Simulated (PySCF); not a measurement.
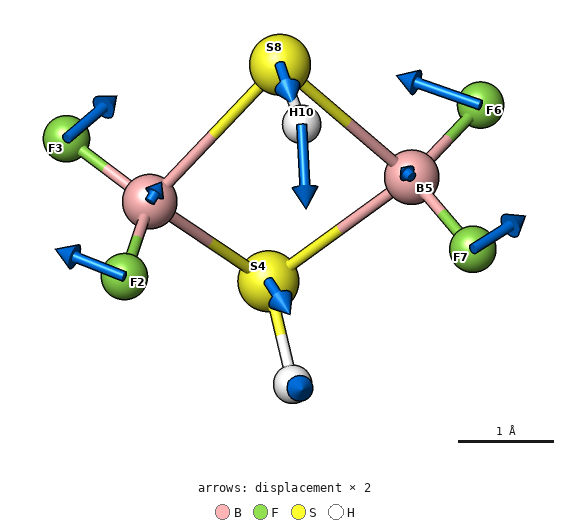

A relaxation of B2H2S2F4. The starting structure is drawn; blue arrows show the displacements, 2 times their true length. The two geometries are superimposed by the best rigid fit.

Style: ball-and-stick. Shown from a free direction.

The start comes from GFN2-xTB. Its atoms were then displaced at random by about 0.03 Å.

All numbers below come from PBE0-D3(BJ)/def2-SVP geometry optimisation, gas phase in PySCF. 

**What happened in the run?**

The energy falls by 54.2 kJ/mol in 21 geometry steps. The atom that moves furthest after the best rigid fit is an F atom (0.50 Å). Largest moves by element: F 0.50 Å, H 0.48 Å, S 0.29 Å, B 0.13 Å. Near-neighbour distances that change, for instance: B–S 2.124 → 2.023 Å, B–S 2.100 → 2.020 Å, B–F 1.262 → 1.338 Å, H–S 1.287 → 1.351 Å. Bond angles that change, for instance: F–B–F 123.5° → 118.4°, S–B–S 92.7° → 97.1°, F–B–S 106.6° → 110.8°. Among other motions, torsion angles change about B–S by about 25°, B–S by about 20°.

The PBE0-D3(BJ)/def2-SVP geometry optimisation behind this (10 atoms in its input) needed 2.6 min (wall time) on one thread of Arm Neoverse V1, with a peak memory of 0.49 GiB. The host was shared with other jobs, which can slow a run.
